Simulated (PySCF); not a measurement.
## C26H16: excited-state calculation

System: C26H16, SMILES c1ccc2c(c1)ccc1cc3ccc4c5ccccc5ccc(cc12)c34.
Method: TDA PBE0/def2-SVP, vertical, gas phase, core orbitals frozen in the response, virtual orbitals cut by energy (PySCF 2.14.0).

Some settings of this run were made unusual or wrong on purpose. The geometry comes from this level: GFN2-xTB.

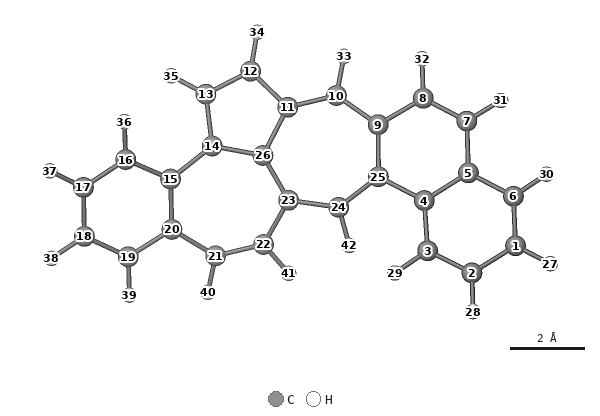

*The structure as given in the input (ball-and-stick view, seen on its broad side; atoms are numbered from 1 in the order of the input).*

## Input
```
{"job": {"kind": "uv", "basis": "def2-SVP", "grid": 1, "kgrid": 1, "vcut": 1.5, "nstates": 16, "ntriplets": 0, "tda": true, "delta": ["ip_vertical"], "pop": false, "xc": "PBE0", "scf": {"aux": "def2-universal-jfit", "max_cycle": 52}}, "charge": 0, "multiplicity": 1}
C     -5.770462     1.886478     0.603640
C     -4.592743     2.612632     0.427132
C     -3.383733     1.969574     0.319362
C     -3.282605     0.567267     0.370325
C     -4.474396    -0.150174     0.637755
C     -5.702919     0.523800     0.727275
C     -4.416984    -1.554169     0.837401
C     -3.228558    -2.198042     0.797840
C     -2.010869    -1.533896     0.474630
C     -0.869071    -2.356320     0.437895
C      0.450890    -2.074650     0.220385
C      1.469504    -3.049940     0.337332
C      2.679003    -2.442850     0.152370
C      2.495017    -1.060776    -0.136091
C      3.618741    -0.155022    -0.266570
C      4.840524    -0.533526     0.304196
C      5.983930     0.223598     0.164165
C      5.946441     1.400702    -0.568123
C      4.748167     1.813177    -1.108626
C      3.569490     1.073848    -0.953062
C      2.374395     1.648538    -1.519887
C      1.075319     1.371452    -1.325013
C      0.404969     0.331317    -0.563318
C     -0.957717     0.568130    -0.381787
C     -2.029096    -0.145039     0.182381
C      1.113776    -0.810793    -0.149268
H     -6.719358     2.398691     0.660662
H     -4.633098     3.690714     0.375747
H     -2.497951     2.577626     0.221676
H     -6.596947    -0.057666     0.903577
H     -5.333935    -2.086554     1.044854
H     -3.186543    -3.261481     0.987776
H     -1.064375    -3.399143     0.670137
H      1.301311    -4.086972     0.561225
H      3.628229    -2.945960     0.178354
H      4.888695    -1.438915     0.888290
H      6.905270    -0.105721     0.621739
H      6.838908     1.993349    -0.701478
H      4.708163     2.740538    -1.663490
H      2.576708     2.503658    -2.156846
H      0.385366     2.036684    -1.834223
H     -1.255629     1.531753    -0.773719
```

The first line tells a small driver script what to run in PySCF; the rest is the geometry in Å.

Hardware: 2 CPU threads, shared host.

Launched with:
```bash
OMP_NUM_THREADS=2 python <driver script> task.json out
```

## Log
```
final grid: 157721 points
cycle   1  E = -998.4160351508  dE =  5.594e+00  |g| = 5.209e-01  |ddm| = 9.146e+00
cycle   2  E = -998.4097246114  dE =  6.311e-03  |g| = 5.625e-01  |ddm| = 1.865e+00
cycle   3  E = -998.4792074777  dE = -6.948e-02  |g| = 2.578e-01  |ddm| = 1.064e+00
cycle   4  E = -998.4993372041  dE = -2.013e-02  |g| = 7.220e-02  |ddm| = 4.858e-01
cycle   5  E = -998.5005628486  dE = -1.226e-03  |g| = 3.782e-02  |ddm| = 1.436e-01
cycle   6  E = -998.5009606255  dE = -3.978e-04  |g| = 6.657e-03  |ddm| = 6.274e-02
cycle   7  E = -998.5009750806  dE = -1.446e-05  |g| = 2.694e-03  |ddm| = 1.309e-02
cycle   8  E = -998.5009740967  dE =  9.840e-07  |g| = 7.429e-04  |ddm| = 4.263e-03
cycle   9  E = -998.5009742190  dE = -1.223e-07  |g| = 3.580e-04  |ddm| = 1.748e-03
cycle  10  E = -998.5009750963  dE = -8.773e-07  |g| = 9.875e-05  |ddm| = 8.018e-04
converged SCF energy = -998.5009750963
Vertical ionisation energy (delta-SCF) = 6.2815 eV   <S^2> = 0.783

Static polarisability (au): isotropic 353.745, principal 120.272 310.479 630.485

Singlet excitations
state   eV       nm        f      main configurations
  1   1.7261    718.3   0.01265   H->L 0.96
  2   2.9621    418.6   0.15175   H->L+1 0.62, H-1->L 0.23, H-2->L 0.12
  3   3.2431    382.3   0.03201   H-1->L 0.39, H->L+2 0.27, H-2->L 0.20
  4   3.4482    359.6   0.04591   H->L+2 0.55, H-1->L+1 0.14, H-2->L 0.14
  5   3.6502    339.7   0.05126   H-3->L 0.74, H-2->L 0.10
  6   3.8458    322.4   0.32421   H->L+3 0.62, H-2->L 0.11, H-1->L 0.08
  7   4.0615    305.3   0.34937   H-1->L+1 0.31, H-3->L 0.13, H-1->L+2 0.08
  8   4.1269    300.4   1.10161   H-1->L+1 0.26, H-2->L 0.15, H->L+3 0.13
  9   4.2411    292.3   0.13722   H-4->L 0.41, H-2->L+1 0.24, H-3->L+1 0.13
 10   4.3253    286.6   0.14656   H-2->L+1 0.48, H->L+4 0.16, H->L+5 0.10
 11   4.4691    277.4   0.02630   H->L+4 0.48, H-3->L+1 0.25
 12   4.5343    273.4   0.01461   H->L+5 0.68, H-3->L+1 0.16
 13   4.6516    266.5   0.09994   H-4->L 0.33, H-3->L+1 0.17, H-2->L+2 0.16
 14   4.7585    260.6   0.68057   H-1->L+2 0.48, H-5->L 0.31
 15   4.9433    250.8   0.17658   H-1->L+3 0.32, H-5->L 0.19, H-1->L+2 0.19
 16   5.1236    242.0   0.01080   H-4->L+1 0.33, H-6->L 0.20, H-2->L+2 0.13
```

## Outcome

```csv
quantity,value
outcome,converged
total energy,−998.500975 hartree
HOMO,−5.12 eV
LUMO,−2.48 eV
dipole moment,1.02 D
mean polarisability,353.75 a.u.
vertical ionisation energy,6.28 eV
lowest excitation,1.73 eV
wall time,90 s (CPU time 2.9 min)
peak memory,1.5 GiB
```

## Diagnosis

Some settings of this run were drawn to be unusual or wrong; see grid = 1. It converged; results that depend on the unusual settings are not reference values.

Hardware: 2 threads of AMD EPYC 9R45. The machine was shared with other jobs.
